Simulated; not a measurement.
# C$_{7}$H$_{5}$O$_{2}$Ru: one change and its effect

System: C$_{7}$H$_{5}$O$_{2}$Ru (RuCp(CO)2), charge +1.
Method of run A: RKS r2SCAN-D4/def2-TZVP.

The geometry comes from this level: PBE-D4/def2-SVP. Text and figures count atoms from 1; the logs count them from 0 in places.

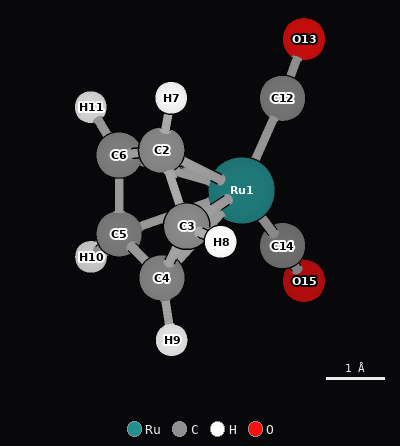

The input geometry (ball-and-stick view, seen at an oblique angle; atoms are numbered from 1 in the order of the input). Sticks mark near contacts.

**Input, run A**
```yaml
crystal:
  periodic: [false, false, false]
  atoms:
    - {symbol: Ru, position_ang: [0.096606, -0.279628, -0.841755]}
    - {symbol: C, position_ang: [1.218260, -0.087262, 1.128686]}
    - {symbol: C, position_ang: [0.341111, -1.213102, 1.258273]}
    - {symbol: C, position_ang: [-1.005121, -0.750267, 1.092878]}
    - {symbol: C, position_ang: [-0.965147, 0.682489, 0.902334]}
    - {symbol: C, position_ang: [0.406037, 1.091416, 0.924390]}
    - {symbol: H, position_ang: [2.311205, -0.107995, 1.213624]}
    - {symbol: H, position_ang: [0.649131, -2.253947, 1.418186]}
    - {symbol: H, position_ang: [-1.910323, -1.366722, 1.145712]}
    - {symbol: H, position_ang: [-1.832879, 1.341319, 0.778838]}
    - {symbol: H, position_ang: [0.774504, 2.118910, 0.820838]}
    - {symbol: C, position_ang: [1.297747, 0.448144, -2.070977]}
    - {symbol: O, position_ang: [2.052467, 0.966055, -2.795664]}
    - {symbol: C, position_ang: [-1.269956, -0.310847, -2.112344]}
    - {symbol: O, position_ang: [-2.163640, -0.278565, -2.863007]}
basis:
  gaussian: {orbitals: def2-TZVP, initial_orbitals: start.molden}
total_charge: 1
hamiltonian: {xc: r2scan, dispersion: d4}
scf: {omitted_lower_state_checks: [starts]}
output: {orbitals: {seedname: orbitals}}
```

Command:
```bash
dft run in.yaml --threads 4 --pin off --events-out ev --progress --plain --max-ram 6963MiB
```

Hardware: 4 threads of Arm Neoverse V2, 23 GiB of memory available, shared host.

**Output (run A)**
```
Functional definition: r2SCAN
  parameter k0 = 0.174
  parameter k1 = 0.065
  parameter a1 = 4.9479
  exchange = r2scan_x(k0 = k0, k1 = k1, a1 = a1)
  correlation = r2scan_c
these checks for a lower state are left out or cut short: starts
2136 factors; their error is unknown
mean field evaluation 1: about -14011.3273 eV, gradient 7.2e0 eV
mean field evaluation 2: about -14011.4498 eV, gradient 1.4e-1 eV
mean field evaluation 4: about -14011.4151 eV, gradient 1.3e-3 eV
mean field -14011.41507213 eV, -514.9100066225 hartree, gradient 1.5e-5 eV, S^2 0.000000; 0 other end points of the search recorded, 0 dependent functions left out
reference -14011.41508688 eV, -514.9100071645 hartree; 39, 39 occupied and 310, 310 virtual orbitals, 2136 factors
Total energy: -14011.53070641 eV, -514.9142561040 hartree
Checks for a lower state left out: starts
```

Run B used a changed input.

**The two runs side by side**

```csv
quantity,run A,run B
outcome,converged,converged
total energy (hartree),−514.914256,−515.237289
HOMO (eV),−11.33,0.88
LUMO (eV),−9.67,3.35
basis functions,349,349
wall time (shared host),13 s,13 s
```

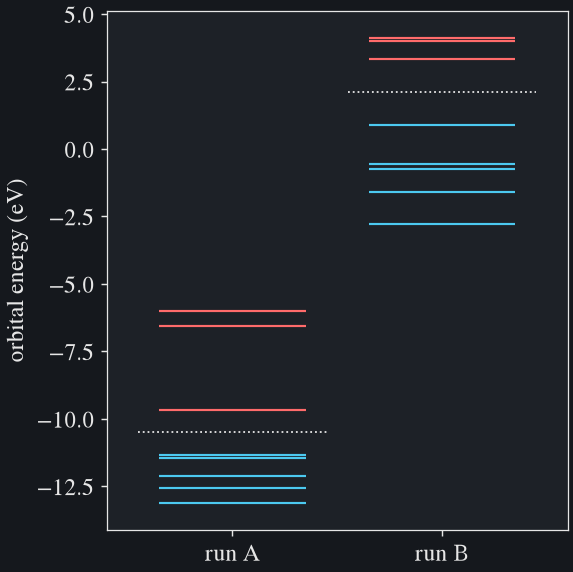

The five highest filled and three lowest empty orbital energies of the two runs; the dotted lines part filled from empty levels. The HOMO–LUMO gap is 1.67 eV in run A and 2.47 eV in run B.

Which change of the input explains these differences?

The change (lines with − go, lines with + come):
```diff
-total_charge: 1
+total_charge: -1
```

The total energies belong to different systems, so their difference says nothing on which is more stable or more accurate. The HOMO goes from −11.33 to 0.88 eV. The LUMO goes from −9.67 to 3.35 eV.

**Output (run B)**
```
Functional definition: r2SCAN
  parameter k0 = 0.174
  parameter k1 = 0.065
  parameter a1 = 4.9479
  exchange = r2scan_x(k0 = k0, k1 = k1, a1 = a1)
  correlation = r2scan_c
these checks for a lower state are left out or cut short: starts
2136 factors; their error is unknown
mean field evaluation 1: about -14020.1031 eV, gradient 7.1e0 eV
mean field evaluation 2: about -14020.2099 eV, gradient 1.1e-1 eV
mean field evaluation 4: about -14020.1840 eV, gradient 9.0e-4 eV
mean field -14020.18397686 eV, -515.2322579275 hartree, gradient 1.8e-5 eV, S^2 0.000000; 0 other end points of the search recorded, 0 dependent functions left out
reference -14020.18399670 eV, -515.2322586566 hartree; 40, 40 occupied and 309, 309 virtual orbitals, 2136 factors
Total energy: -14020.32087518 eV, -515.2372888482 hartree
Checks for a lower state left out: starts
```

For run B: The highest filled orbital lies above zero: either the extra electron isn't bound at this level, or the self-interaction error of the functional lifts the level.
